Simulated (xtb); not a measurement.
## C₂H₇InO: frequency calculation

C₂H₇InO, SMILES CC[O][InH2], computed with GFN-FF (xtb 6.7.1 later snapshot).

The geometry was optimised with GFN-FF.

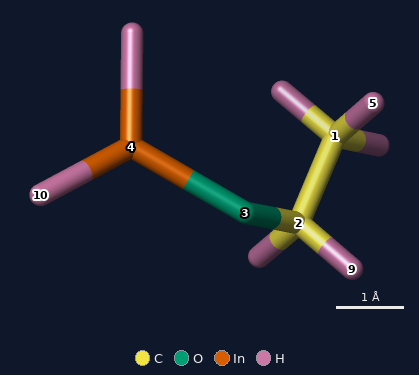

Figure 1. The structure as given in the input (stick view, seen at a tilt; atoms are numbered from 1 in the order of the input). Sticks mark near contacts. Bond lengths as drawn: C–C 1.52 Å, C–H 1.09 to 1.10 Å, C–O 1.40 Å, H–In 1.73 Å and In–O 2.00 Å.

The input (input.xyz):
```
11
C2H7InO
C     -0.86079300     0.46037700     1.06674300
C     -0.28449500     1.04614300    -0.20727900
O      0.94223500     0.47820100    -0.55324300
In     1.20137500    -1.44538400    -1.04523700
H     -0.16580200     0.58830200     1.89721200
H     -1.80643400     0.93021400     1.34405300
H     -1.03944400    -0.60983300     0.95899800
H     -0.96414600     0.90547300    -1.05880200
H     -0.12064100     2.12831700    -0.11092900
H      2.13157700    -1.82129200    -2.45243500
H      0.96655700    -2.66050900     0.16091800
```

File xcontrol:
```
$thermo
   temp=273.15,323.15,373.15,423.15
$end
```

Launch command:
```bash
xtb input.xyz -I xcontrol --hess -c 0 --gff -P 1 > input.out
```

The program's output:
```
* xtb version 6.7.1
   ID    Z sym.   atoms
    1    6 C      1, 2
    2    8 O      3
    3   49 In     4
    4    1 H      5-11

           -------------------------------------------------
          |                Calculation Setup                |
           -------------------------------------------------

          program call               : xtb input.xyz -I xcontrol --hess -c 0 --gff -P 1
          coordinate file            : input.xyz
          omp threads                :                     1

          ==================== Thresholds ====================
          CN  :   150.00000
          rep :   500.00000
          disp:  2500.00000
          HB1 :   250.00000
          HB2 :   450.00000

          Pauling EN used:
          Z : 1  EN :  2.20
          Z : 6  EN :  2.55
          Z : 8  EN :  3.44
          Z :49  EN :  1.78
          electric field strengths (au): 0.000

           -------------------------------------------------
          |           Force Field Initialization            |
           -------------------------------------------------

          distances ...
          ----------------------------------------
          generating topology and atomic info file ...
          pair mat ...
          computing topology distances matrix with Floyd-Warshall algo ...
          making topology EEQ charges ...
          #fragments for EEQ constrain: 1
          ----------------------------------------
          generating topology and atomic info file ...
          pair mat ...
          computing topology distances matrix with Floyd-Warshall algo ...
          making topology EEQ charges ...
          #fragments for EEQ constrain: 1
          rings ...
          # BATM   46
          # H in HB   2

  atom   neighbors  erfCN metchar sp-hybrid imet pi  qest     coordinates
    1  C       4    3.49   0.00         3    0    0  -0.058   -1.626663    0.869986    2.015852
    2  C       4    3.55   0.00         3    0    0   0.060   -0.537618    1.976924   -0.391701
    3  O       2    1.91   0.00         3    0    0  -0.352    1.780566    0.903669   -1.045478
    4  In      3    2.84   0.13         2    1    0   0.129    2.270270   -2.731380   -1.975212
    5  H       1    0.97   0.00         0    0    0   0.041   -0.313320    1.111730    3.585211
    6  H       1    0.97   0.00         0    0    0   0.041   -3.413666    1.757850    2.539892
    7  H       1    0.97   0.00         0    0    0   0.041   -1.964264   -1.152417    1.812244
    8  H       1    0.97   0.01         0    0    0   0.035   -1.821972    1.711096   -2.000846
    9  H       1    0.97   0.01         0    0    0   0.035   -0.227978    4.021936   -0.209625
   10  H       1    0.96   0.01         0    0    0   0.015    4.028097   -3.441743   -4.634430
   11  H       1    0.96   0.01         0    0    0   0.015    1.826528   -5.027633    0.304091

          #atoms :   11
          #bonds :   10
          #angl  :   16
          #tors  :   14
          #nmol  :   1
          #optfrag :   1
           -------------------------------------------------
          |                   G F N - F F                   |
          |          A general generic force-field          |
          |                  Version 1.0.3                  |
           -------------------------------------------------
          Number of HB bonds (bound hydrogen)     0
          Number of HB bonds (unbound hydrogen)   0
          Number of XB bonds                      0

 E+G (total)                   0 d,  0 h,  0 min,  0.000 sec
 distance/D3 list               ...        0 min,  0.000 sec (  1.104%)
 non bonded repulsion           ...        0 min,  0.000 sec (  6.765%)
 dCN                            ...        0 min,  0.000 sec (  5.004%)
 EEQ energy and q               ...        0 min,  0.000 sec ( 18.159%)
 D3                             ...        0 min,  0.000 sec ( 11.974%)
 EEQ gradient                   ...        0 min,  0.000 sec (  2.738%)
 bonds                          ...        0 min,  0.000 sec (  9.356%)
 bend and torsion               ...        0 min,  0.000 sec ( 14.181%)
 bonded ATM                     ...        0 min,  0.000 sec (  4.350%)
 HB/XB (incl list setup)        ...        0 min,  0.000 sec ( 16.510%)

         :::::::::::::::::::::::::::::::::::::::::::::::::::::
         ::                     SUMMARY                     ::
         :::::::::::::::::::::::::::::::::::::::::::::::::::::
         :: total energy              -1.327778481892 Eh    ::
         :: gradient norm              0.000061631181 Eh/a0 ::
         ::.................................................::
         :: bond energy               -1.338033227189 Eh    ::
         :: angle energy               0.001027487652 Eh    ::
         :: torsion energy             0.000096202759 Eh    ::
         :: repulsion energy           0.063154446465 Eh    ::
         :: electrostat energy        -0.049074545181 Eh    ::
         :: dispersion energy         -0.004204229024 Eh    ::
         :: HB energy                  0.000000000000 Eh    ::
         :: XB energy                  0.000000000000 Eh    ::
         :: bonded atm energy         -0.000744617373 Eh    ::
         :: external energy            0.000000000000 Eh    ::
         :: add. restraining           0.000000000000 Eh    ::
         :: total charge               0.000000000000 e     ::
         :::::::::::::::::::::::::::::::::::::::::::::::::::::

           -------------------------------------------------
          |                Numerical Hessian                |
           -------------------------------------------------
step length          :   0.00500
SCC accuracy         :   0.30000
Hessian scale factor :   1.00000
frozen atoms in %    :   0.00000    0
RMS gradient         :   0.00006
estimated CPU  time      0.00 min

writing file <hessian>, containing the non-mass-weighted Hessian matrix in atomic units (Eₕ/Bohr²).

 projected vibrational frequencies (cm⁻¹)
eigval :       -0.00    -0.00    -0.00     0.00     0.00     0.00
eigval :       17.13    43.33    60.81    90.39   198.96   240.97
eigval :      304.33   427.50   474.00   815.33   860.00   916.94
eigval :     1000.79  1031.18  1175.34  1348.59  1353.85  1363.74
eigval :     1364.50  1447.97  1611.64  1617.63  2939.43  2975.39
eigval :     2975.99  3035.83  3036.38
           -------------------------------------------------
          |                Property Printout                |
           -------------------------------------------------

molecular dipole:
                 x           y           z       tot (Debye)
 q only:       -0.492      -0.416       0.137       1.675
           -------------------------------------------------
          |               Frequency Printout                |
           -------------------------------------------------
 projected vibrational frequencies (cm⁻¹)
eigval :       -0.00    -0.00    -0.00     0.00     0.00     0.00
eigval :       17.13    43.33    60.81    90.39   198.96   240.97
eigval :      304.33   427.50   474.00   815.33   860.00   916.94
eigval :     1000.79  1031.18  1175.34  1348.59  1353.85  1363.74
eigval :     1364.50  1447.97  1611.64  1617.63  2939.43  2975.39
eigval :     2975.99  3035.83  3036.38
 reduced masses (amu)
    1:      2.80    2:     15.32    3:      4.11    4:     15.58    5:      5.19    6:      8.31
    7:      1.07    8:      2.38    9:      1.06   10:      2.96   11:      1.07   12:      1.15
   13:      1.02   14:      3.78   15:      7.02   16:      1.26   17:      2.45   18:      2.33
   19:      1.42   20:      1.61   21:      1.05   22:      1.04   23:      1.27   24:      1.13
   25:      1.14   26:      1.45   27:      1.02   28:      1.01   29:      1.06   30:      1.11
   31:      1.04   32:      1.11   33:      1.11
 IR intensities (km·mol⁻¹)
    1:      1.07    2:      0.15    3:      0.54    4:      0.03    5:      0.93    6:      0.51
Molecule has no symmetry elements
It seems to be the C1 point group
    7:      0.20    8:      2.14    9:      0.16   10:      2.77   11:      0.36   12:      0.18
   13:      0.36   14:      1.28   15:      4.62   16:      1.53   17:      0.18   18:      1.64
   19:      0.64   20:      0.81   21:      1.67   22:      0.02   23:      2.98   24:      0.48
   25:      1.83   26:      0.20   27:      1.75   28:      3.05   29:      1.24   30:      0.88
   31:      0.77   32:      0.11   33:      0.03
 Raman intensities (Ä⁴*amu⁻¹)
    1:      0.00    2:      0.00    3:      0.00    4:      0.00    5:      0.00    6:      0.00
    7:      0.00    8:      0.00    9:      0.00   10:      0.00   11:      0.00   12:      0.00
   13:      0.00   14:      0.00   15:      0.00   16:      0.00   17:      0.00   18:      0.00
   19:      0.00   20:      0.00   21:      0.00   22:      0.00   23:      0.00   24:      0.00
   25:      0.00   26:      0.00   27:      0.00   28:      0.00   29:      0.00   30:      0.00
   31:      0.00   32:      0.00   33:      0.00
 output can be read by thermo (or use thermo option).
 writing <g98.out> molden fake output.
 recommended (thermochemical) frequency scaling factor: 1.0
           -------------------------------------------------
          |             Thermodynamic Functions             |
           -------------------------------------------------

c1  symmetry found (for desy threshold:  0.10E+00) used in thermo

          ...................................................
          :                      SETUP                      :
          :.................................................:
          :  # frequencies                          27      :
          :  # imaginary freq.                       0      :
          :  linear?                             false      :
          :  only rotor calc.                    false      :
          :  symmetry                               c1      :
          :  rotational number                       1      :
          :  scaling factor                  1.0300000      :
          :  rotor cutoff                   50.0000000 cm⁻¹ :
          :  imag. cutoff                  -20.0000000 cm⁻¹ :
          :.................................................:

    mode    ω/cm⁻¹     T·S(HO)/kcal·mol⁻¹    T·S(FR)/kcal·mol⁻¹   T·S(vib)
   ------------------------------------------------------------------------
       1     17.65    -3.20677 (  1.53%)    -2.08267 ( 98.47%)    -2.09984
       2     44.63    -2.42714 ( 38.84%)    -1.69369 ( 61.16%)    -1.97854
       3     62.63    -2.14299 ( 71.12%)    -1.55145 ( 28.88%)    -1.97215
       4     93.10    -1.81163 ( 92.32%)    -1.38499 (  7.68%)    -1.77886
       5    204.93    -1.16146 ( 99.65%)    -1.05345 (  0.35%)    -1.16108
       6    248.20    -1.00810 ( 99.84%)    -0.97295 (  0.16%)    -1.00804
   ------------------------------------------------------------------------

   temp. (K)  partition function   enthalpy   heat capacity  entropy
                                   cal/mol     cal/K/mol   cal/K/mol   J/K/mol
 273.15  VIB  0.159E+04             3023.940     15.772     22.409
         ROT  0.125E+06              814.207      2.981     26.303
         INT  0.199E+09             3838.147     18.752     48.713
         TR   0.553E+26             1357.012      4.968     40.719
         TOT                        5195.1592    23.7205    89.4316   374.1819

   temp. (K)  partition function   enthalpy   heat capacity  entropy
                                   cal/mol     cal/K/mol   cal/K/mol   J/K/mol
 323.15  VIB  0.426E+04             3963.524     17.936     25.237
         ROT  0.161E+06              963.248      2.981     26.804
         INT  0.685E+09             4926.772     20.916     52.041
         TR   0.711E+26             1605.413      4.968     41.554
         TOT                        6532.1847    25.8844    93.5952   391.6022

   temp. (K)  partition function   enthalpy   heat capacity  entropy
                                   cal/mol     cal/K/mol   cal/K/mol   J/K/mol
 373.15  VIB  0.108E+05             5011.838     20.101     27.969
         ROT  0.200E+06             1112.288      2.981     27.233
         INT  0.215E+10             6124.126     23.082     55.203
         TR   0.882E+26             1853.813      4.968     42.269
         TOT                        7977.9387    28.0495    97.4714   407.8205

   temp. (K)  partition function   enthalpy   heat capacity  entropy
                                   cal/mol     cal/K/mol   cal/K/mol   J/K/mol
 423.15  VIB  0.261E+05             6167.062     22.197     30.627
         ROT  0.241E+06             1261.328      2.981     27.608
         INT  0.630E+10             7428.390     25.178     58.235
         TR   0.107E+27             2102.214      4.968     42.894
         TOT                        9530.6041    30.1459   101.1286   423.1222

       T/K    H(0)-H(T)+PV         H(T)/Eh          T*S/Eh         G(T)/Eh
   ------------------------------------------------------------------------
    273.15    0.827901E-02    0.850755E-01    0.389289E-01    0.461466E-01
    323.15    0.104097E-01    0.872062E-01    0.481989E-01    0.390073E-01
    373.15    0.127137E-01    0.895102E-01    0.579616E-01    0.315486E-01
    423.15    0.151880E-01    0.919845E-01    0.681943E-01    0.237902E-01 (used)
   ------------------------------------------------------------------------

         :::::::::::::::::::::::::::::::::::::::::::::::::::::
         ::                  THERMODYNAMIC                  ::
         :::::::::::::::::::::::::::::::::::::::::::::::::::::
         :: total free energy          -1.303988287748 Eh   ::
         ::.................................................::
         :: total energy               -1.327778481892 Eh   ::
         :: zero point energy           0.076796527008 Eh   ::
         :: G(RRHO) w/o ZPVE           -0.053006332864 Eh   ::
         :: G(RRHO) contrib.            0.023790194144 Eh   ::
         :::::::::::::::::::::::::::::::::::::::::::::::::::::

           -------------------------------------------------
          | TOTAL ENERGY               -1.327778481892 Eh   |
          | TOTAL ENTHALPY             -1.235793970528 Eh   |
          | TOTAL FREE ENERGY          -1.303988287748 Eh   |
          | GRADIENT NORM               0.000061631181 Eh/α |
           -------------------------------------------------
########################################################################
[WARNING] Runtime exception occurred
-1- gfnff_setup: Could not read topology file.
########################################################################

------------------------------------------------------------------------
------------------------------------------------------------------------
 total:
 *  cpu-time:     0 d,  0 h,  0 min,  0.006 sec
 * ratio c/w:     1.000 speedup
 SCF:
 *  cpu-time:     0 d,  0 h,  0 min,  0.000 sec
 * ratio c/w:     1.002 speedup
 analytical hessian:
 *  cpu-time:     0 d,  0 h,  0 min,  0.003 sec
 * ratio c/w:     1.000 speedup
```

File vibspectrum:
```
$vibrational spectrum
#  mode     symmetry     wave number   IR intensity    selection rules
#                         cm**(-1)      (km*mol⁻¹)        IR
     1                      -0.00         0.00000          -
     2                      -0.00         0.00000          -
     3                      -0.00         0.00000          -
     4                       0.00         0.00000          -
     5                       0.00         0.00000          -
     6                       0.00         0.00000          -
     7        a             17.13         0.20053         YES
     8        a             43.33         2.14208         YES
     9        a             60.81         0.16144         YES
    10        a             90.39         2.76946         YES
    11        a            198.96         0.35548         YES
    12        a            240.97         0.18287         YES
    13        a            304.33         0.35977         YES
    14        a            427.50         1.27639         YES
    15        a            474.00         4.62261         YES
    16        a            815.33         1.52847         YES
    17        a            860.00         0.17601         YES
    18        a            916.94         1.64372         YES
    19        a           1000.79         0.64038         YES
    20        a           1031.18         0.80803         YES
    21        a           1175.34         1.67223         YES
    22        a           1348.59         0.02363         YES
    23        a           1353.85         2.97780         YES
    24        a           1363.74         0.48371         YES
    25        a           1364.50         1.82758         YES
    26        a           1447.97         0.19703         YES
    27        a           1611.64         1.74527         YES
    28        a           1617.63         3.04831         YES
    29        a           2939.43         1.23940         YES
    30        a           2975.39         0.88268         YES
    31        a           2975.99         0.76595         YES
    32        a           3035.83         0.11251         YES
    33        a           3036.38         0.02817         YES
$end
```

Standard error:
```
normal termination of xtb
```

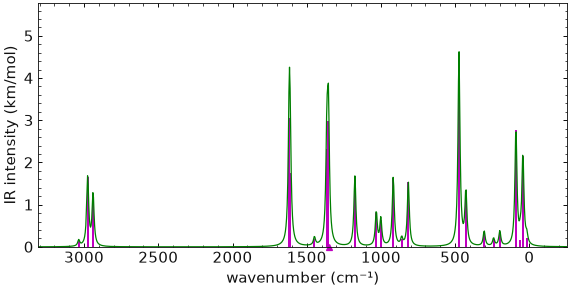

Figure 2. Harmonic infrared spectrum, unscaled: sticks (degenerate modes added up, dark ones marked on the axis) with a Lorentzian envelope of 16 cm⁻¹ full width, scaled to the tallest stick. 27 modes from 17 to 3036 cm⁻¹, none imaginary. The strongest line is at 474 cm⁻¹ (4.6 km/mol).

Summary:

- outcome: converged
- total energy: −1.327778 hartree
- dispersion energy: −0.004204 hartree
- zero-point energy: 0.076797 hartree
- dipole moment: 1.67 D
- wavenumbers, lowest and highest: 17 and 3036 cm⁻¹
- hardware: 1 thread of Arm Neoverse V2, 24 GiB of memory available, shared host
- peak memory: 0.077 GiB
